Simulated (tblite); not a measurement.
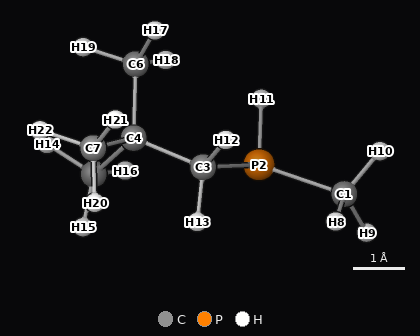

**Figure 1.** The input geometry (ball-and-stick view, seen at a tilt; atoms are numbered from 1 in the order of the input). Bond lengths as drawn: C–C 1.50 to 1.53 Å, C–H 1.09 to 1.12 Å, C–P 1.85 to 1.88 Å and H–P 1.45 Å.

## Geometry relaxation of C6H15P (part 1 of 2)

System: C6H15P.
Method: GFN2-xTB geometry optimisation, gas phase (tblite 0.8.0).

It belongs to a series of runs on one base structure; here: COCH3 replaced by neopentyl.

### Log
```
step      E/eV     max force
  0    -625.27899    2.883
  1    -625.55607    2.124
  2    -625.80172    1.182
  3    -625.89377    1.052
  4    -625.99480    0.823
  5    -626.04592    0.711
  6    -626.10148    0.547
  7    -626.13379    0.495
  8    -626.16734    0.483
  9    -626.18699    0.381
 10    -626.20026    0.292
 11    -626.20978    0.232
 12    -626.21682    0.192
 13    -626.22144    0.131
 14    -626.22458    0.117
 15    -626.22696    0.135
 16    -626.22908    0.121
 17    -626.23094    0.118
 18    -626.23265    0.104
 19    -626.23456    0.143
 20    -626.23690    0.177
 21    -626.23928    0.133
 22    -626.24110    0.091
 23    -626.24231    0.074
 24    -626.24333    0.093
 25    -626.24451    0.091
 26    -626.24577    0.089
 27    -626.24677    0.073
 28    -626.24750    0.061
 29    -626.24830    0.080
 30    -626.24944    0.123
 31    -626.25115    0.160
 32    -626.25335    0.147
 33    -626.25575    0.109
 34    -626.25801    0.087
 35    -626.26015    0.137
 36    -626.26250    0.152
 37    -626.26466    0.103
 38    -626.26628    0.089
 39    -626.26791    0.097
 40    -626.26972    0.157
 41    -626.27170    0.176
 42    -626.27362    0.152
 43    -626.27544    0.086
 44    -626.27772    0.083
 45    -626.28121    0.166
 46    -626.28333    0.164
 47    -626.28685    0.107
 48    -626.28947    0.114
 49    -626.29108    0.093
 50    -626.29302    0.107
 51    -626.29411    0.065
 52    -626.29513    0.074
 53    -626.29614    0.107
 54    -626.29860    0.164
 55    -626.30145    0.169
 56    -626.30433    0.100
 57    -626.30611    0.107
 58    -626.30664    0.161
 59    -626.30815    0.087
 60    -626.30929    0.084
 61    -626.31091    0.076
 62    -626.31202    0.091
 63    -626.31325    0.090
 64    -626.31449    0.065
 65    -626.31565    0.068
 66    -626.31649    0.068
 67    -626.31730    0.067
 68    -626.31832    0.057
 69    -626.31945    0.064
 70    -626.32042    0.063
 71    -626.32093    0.069
 72    -626.32142    0.042
 73    -626.32173    0.036
 74    -626.32209    0.033
 75    -626.32227    0.029
 76    -626.32249    0.026
 77    -626.32267    0.026
 78    -626.32285    0.024
 79    -626.32297    0.019
 80    -626.32305    0.017
 81    -626.32313    0.020
 82    -626.32324    0.024
 83    -626.32338    0.029
 84    -626.32354    0.029
 85    -626.32369    0.024
 86    -626.32387    0.030
 87    -626.32407    0.037
 88    -626.32428    0.038
 89    -626.32450    0.033
 90    -626.32474    0.033
 91    -626.32504    0.042
 92    -626.32547    0.047
 93    -626.32601    0.048
 94    -626.32657    0.057
 95    -626.32709    0.058
 96    -626.32761    0.063
 97    -626.32820    0.065
 98    -626.32908    0.061
 99    -626.33021    0.071
100    -626.33114    0.075
101    -626.33235    0.105
102    -626.33316    0.098
103    -626.33436    0.079
104    -626.33537    0.063
105    -626.33615    0.059
106    -626.33678    0.061
107    -626.33729    0.054
108    -626.33759    0.051
109    -626.33783    0.033
110    -626.33800    0.027
111    -626.33815    0.029
112    -626.33825    0.026
113    -626.33837    0.024
114    -626.33846    0.026
115    -626.33858    0.034
116    -626.33875    0.044
117    -626.33901    0.044
118    -626.33928    0.030
119    -626.33949    0.025
120    -626.33962    0.022
121    -626.33973    0.022
122    -626.33983    0.016
123    -626.33991    0.016
124    -626.33995    0.013
125    -626.33999    0.013
126    -626.34002    0.015
127    -626.34007    0.017
128    -626.34011    0.014
129    -626.34015    0.014
130    -626.34018    0.015
131    -626.34022    0.018
132    -626.34027    0.018
133    -626.34030    0.015
134    -626.34032    0.008
```

### Trajectory as extended XYZ (Å, eV, eV/Å), 10 of the 135 frames kept, from step=0 to step=134
```
22
Properties=species:S:1:pos:R:3:forces:R:3 step=0 energy=-625.27899
C     3.3509    0.6311   -0.0980    0.0900  -0.0980   0.7050
P     1.5625    0.9963   -0.5346    0.2540   0.3290  -2.8530
C     0.5933   -0.4379    0.1266    0.6290   0.0990   0.5880
C    -0.8958   -0.2633    0.0087   -0.9230  -0.9500   0.2320
C    -1.3889   -0.0903   -1.4104    0.2690   1.2940  -0.5300
C    -1.4057    0.9233    0.7874   -0.5790   0.6750   0.4620
C    -1.5320   -1.5645    0.5162   -0.1810  -0.6460   0.6150
H     3.4150   -0.4537    0.1025   -0.1340   0.4430   0.1020
H     4.0223    0.7998   -0.9717   -0.7190   0.2850   0.6440
H     3.6940    1.1953    0.7946   -0.0600  -0.3440  -0.5830
H     1.1096    2.2699   -0.0234    0.6380  -1.0300   0.9690
H     0.8299   -0.6319    1.1810    0.1540  -0.1430  -0.0190
H     0.8925   -1.3172   -0.4930    0.1230   0.6180   0.3830
H    -2.4657    0.1471   -1.3369    0.5110  -0.3340  -0.5120
H    -1.1932   -0.9580   -2.0447   -0.1190   0.2940   0.1390
H    -0.8602    0.8157   -1.8140   -0.5100  -0.8670  -0.0390
H    -1.2811    0.8187    1.8865    0.2380   0.1980  -0.7440
H    -0.9100    1.8308    0.3799   -0.4130  -0.4460   0.6300
H    -2.4962    1.0174    0.6069    0.5770   0.0990   0.1880
H    -1.0996   -2.4101   -0.0589   -0.5370   0.4070   0.3580
H    -1.3143   -1.7530    1.5909   -0.0550   0.1850  -0.6350
H    -2.6377   -1.5460    0.4181    0.7460  -0.0720  -0.1000
22
Properties=species:S:1:pos:R:3:forces:R:3 step=15 energy=-626.22696
C     3.2666    0.6043   -0.1238    0.0220  -0.0050   0.0010
P     1.5589    0.9935   -0.7709    0.0190  -0.0530  -0.0350
C     0.6119   -0.3755    0.0749   -0.1250  -0.0260   0.0450
C    -0.9218   -0.2649    0.0011   -0.0820   0.0170  -0.0130
C    -1.3706   -0.0689   -1.4468    0.0080  -0.0170  -0.0360
C    -1.4252    0.9236    0.8230    0.0040   0.0070   0.0180
C    -1.5374   -1.5657    0.5387    0.0320   0.0320  -0.0040
H     3.3696   -0.4515    0.1186   -0.0790  -0.0130  -0.0290
H     3.9947    0.8443   -0.8970   -0.0050   0.0210  -0.0050
H     3.4897    1.2023    0.7559    0.0070  -0.0460   0.0300
H     1.3007    1.9729    0.1931   -0.0620   0.0290   0.0130
H     0.9337   -0.4419    1.1183   -0.0020   0.0050   0.0310
H     0.9141   -1.3039   -0.4259    0.0430   0.0580  -0.0060
H    -2.4442    0.1029   -1.4929    0.0050  -0.0380   0.0030
H    -1.1370   -0.9435   -2.0478    0.0500  -0.0250  -0.0210
H    -0.8671    0.7920   -1.8803    0.0180   0.0370  -0.0200
H    -1.2103    0.8023    1.8819    0.0780  -0.0430   0.0150
H    -0.9590    1.8430    0.4760    0.0080   0.0170  -0.0080
H    -2.5018    1.0348    0.7104   -0.0020  -0.0500   0.0070
H    -1.1590   -2.4210   -0.0193   -0.0300   0.0150   0.0100
H    -1.2943   -1.7125    1.5896    0.0110   0.0360  -0.0130
H    -2.6225   -1.5472    0.4371    0.0820   0.0410   0.0180
22
Properties=species:S:1:pos:R:3:forces:R:3 step=30 energy=-626.24944
C     3.2351    0.5860   -0.1190    0.0090  -0.0060  -0.0120
P     1.5401    1.0108   -0.7786    0.1020  -0.0210   0.0650
C     0.6056   -0.3596    0.0750    0.0410   0.0140   0.0340
C    -0.9212   -0.2547   -0.0153   -0.0070  -0.0230   0.0190
C    -1.3483   -0.0768   -1.4727   -0.0050   0.0140   0.0140
C    -1.4146    0.9216    0.8292   -0.0170   0.0140  -0.0050
C    -1.5314   -1.5449    0.5439   -0.0150  -0.0220   0.0120
H     3.3004   -0.4902    0.0436    0.0150   0.0600  -0.0350
H     3.9773    0.8653   -0.8669   -0.0110   0.0100   0.0640
H     3.4587    1.1084    0.8109   -0.0620  -0.0630  -0.0750
H     1.2689    2.0018    0.1768    0.0100  -0.0370  -0.0230
H     0.9190   -0.4105    1.1227   -0.0030   0.0250   0.0130
H     0.9384   -1.2874   -0.4080   -0.0430   0.0430  -0.0330
H    -2.4286    0.0311   -1.5447    0.0060  -0.0140   0.0060
H    -1.0461   -0.9381   -2.0659    0.0060   0.0220   0.0200
H    -0.8816    0.8114   -1.8990   -0.0270  -0.0220   0.0430
H    -1.1246    0.7898    1.8711    0.0040   0.0180  -0.0370
H    -0.9976    1.8601    0.4692   -0.0090  -0.0180  -0.0310
H    -2.4994    0.9934    0.7860    0.0040  -0.0110  -0.0130
H    -1.1876   -2.4146   -0.0130    0.0050   0.0250  -0.0080
H    -1.2563   -1.6766    1.5892    0.0010  -0.0100  -0.0230
H    -2.6166   -1.5070    0.4794   -0.0020   0.0000   0.0050
22
Properties=species:S:1:pos:R:3:forces:R:3 step=45 energy=-626.28121
C     3.2196    0.5319   -0.1242    0.0930  -0.0210   0.0630
P     1.5605    0.9978   -0.8049   -0.1610   0.0050   0.0420
C     0.6049   -0.3338    0.0889    0.0510   0.0100   0.0370
C    -0.9215   -0.2389    0.0018    0.0270  -0.0130  -0.0150
C    -1.3361   -0.0877   -1.4581   -0.0080   0.0310  -0.0680
C    -1.4348    0.9551    0.8073    0.0190   0.0280   0.0090
C    -1.5179   -1.5326    0.5636   -0.0160  -0.0180   0.0150
H     3.3399   -0.5481   -0.2343    0.0690   0.1070  -0.0070
H     4.0038    1.0310   -0.6948   -0.0640  -0.0190   0.0730
H     3.3056    0.8064    0.9279    0.0290  -0.0810  -0.0800
H     1.3139    2.0231    0.1236    0.0150  -0.0410  -0.0420
H     0.9144   -0.3693    1.1383    0.0490   0.0410   0.0030
H     0.9338   -1.2709   -0.3801   -0.0540   0.0250   0.0140
H    -2.4190   -0.1359   -1.5560    0.0320   0.0130  -0.0310
H    -0.8886   -0.8777   -2.0589   -0.0660   0.0120  -0.0110
H    -0.9868    0.8703   -1.8427   -0.0360  -0.0380  -0.0250
H    -1.0408    0.9350    1.8229   -0.0350  -0.0050  -0.0330
H    -1.1286    1.8863    0.3320    0.0120  -0.0210   0.0500
H    -2.5231    0.9430    0.8610    0.0670  -0.0060  -0.0220
H    -1.2190   -2.3836   -0.0453   -0.0050  -0.0060   0.0210
H    -1.1868   -1.7085    1.5853    0.0020   0.0290  -0.0020
H    -2.6037   -1.4736    0.5606   -0.0180  -0.0330   0.0100
22
Properties=species:S:1:pos:R:3:forces:R:3 step=60 energy=-626.30929
C     3.2476    0.5163   -0.1250   -0.0200   0.0060  -0.0130
P     1.5783    0.9524   -0.8154    0.0100   0.0030  -0.0240
C     0.5967   -0.3360    0.0995    0.0030  -0.0150   0.0140
C    -0.9307   -0.2375   -0.0086   -0.0040   0.0220  -0.0010
C    -1.3615   -0.0944   -1.4679    0.0000  -0.0160  -0.0030
C    -1.4393    0.9664    0.7841    0.0060   0.0200   0.0100
C    -1.5195   -1.5228    0.5844    0.0000   0.0030  -0.0050
H     3.5379   -0.4772   -0.4712   -0.0440   0.0710  -0.0100
H     3.9679    1.2379   -0.5087   -0.0010  -0.0280   0.0360
H     3.2606    0.5363    0.9651   -0.0320  -0.0110  -0.0590
H     1.3428    1.9884    0.0967    0.0090   0.0410   0.0060
H     0.8946   -0.3167    1.1515    0.0090  -0.0300   0.0500
H     0.9167   -1.2972   -0.3161    0.0250  -0.0300  -0.0350
H    -2.4451   -0.1518   -1.5460    0.0020   0.0000  -0.0190
H    -0.9253   -0.8789   -2.0822   -0.0040  -0.0340   0.0280
H    -1.0366    0.8654   -1.8666    0.0290  -0.0120   0.0210
H    -1.0762    0.9326    1.8088   -0.0050   0.0060   0.0290
H    -1.0989    1.8910    0.3231    0.0290   0.0190   0.0170
H    -2.5269    0.9810    0.8089    0.0050  -0.0190  -0.0290
H    -1.2142   -2.3851   -0.0034   -0.0040  -0.0300  -0.0080
H    -1.1730   -1.6653    1.6058   -0.0040   0.0010   0.0180
H    -2.6062   -1.4854    0.5969   -0.0090   0.0310  -0.0250
22
Properties=species:S:1:pos:R:3:forces:R:3 step=74 energy=-626.32209
C     3.2340    0.5355   -0.1453   -0.0120   0.0030   0.0000
P     1.5618    0.9651   -0.8196    0.0020  -0.0090   0.0100
C     0.6055   -0.3429    0.1029   -0.0220  -0.0070  -0.0060
C    -0.9225   -0.2449   -0.0012   -0.0010  -0.0140   0.0040
C    -1.3497   -0.1153   -1.4631    0.0040  -0.0070   0.0180
C    -1.4241    0.9651    0.7878    0.0060  -0.0200  -0.0200
C    -1.5336   -1.5177    0.5971    0.0050   0.0040   0.0020
H     3.5667   -0.4046   -0.5827   -0.0020  -0.0080  -0.0120
H     3.9383    1.3149   -0.4282    0.0010   0.0080  -0.0080
H     3.2118    0.4426    0.9391    0.0150  -0.0090   0.0100
H     1.3445    2.0065    0.0929   -0.0210  -0.0030   0.0250
H     0.9072   -0.3383    1.1556    0.0060   0.0080  -0.0160
H     0.9333   -1.2957   -0.3300   -0.0080   0.0040  -0.0060
H    -2.4348   -0.1119   -1.5401   -0.0020  -0.0040  -0.0140
H    -0.9614   -0.9426   -2.0532    0.0000  -0.0120   0.0190
H    -0.9690    0.8120   -1.8872    0.0150   0.0120   0.0110
H    -1.1331    0.8878    1.8337    0.0030   0.0180  -0.0040
H    -1.0111    1.8831    0.3756    0.0010   0.0150   0.0020
H    -2.5088    1.0249    0.7380   -0.0090   0.0110   0.0000
H    -1.2225   -2.3964    0.0357   -0.0020   0.0100  -0.0010
H    -1.2227   -1.6447    1.6322    0.0090   0.0020   0.0000
H    -2.6201   -1.4633    0.5738    0.0120  -0.0020  -0.0110
```

The GFN2-xTB geometry optimisation behind this (22 atoms in its input) took 0.8 s of wall time on one thread of Arm Neoverse V2, with a peak memory of 0.18 GiB. The host was shared with other jobs, which can slow a run.
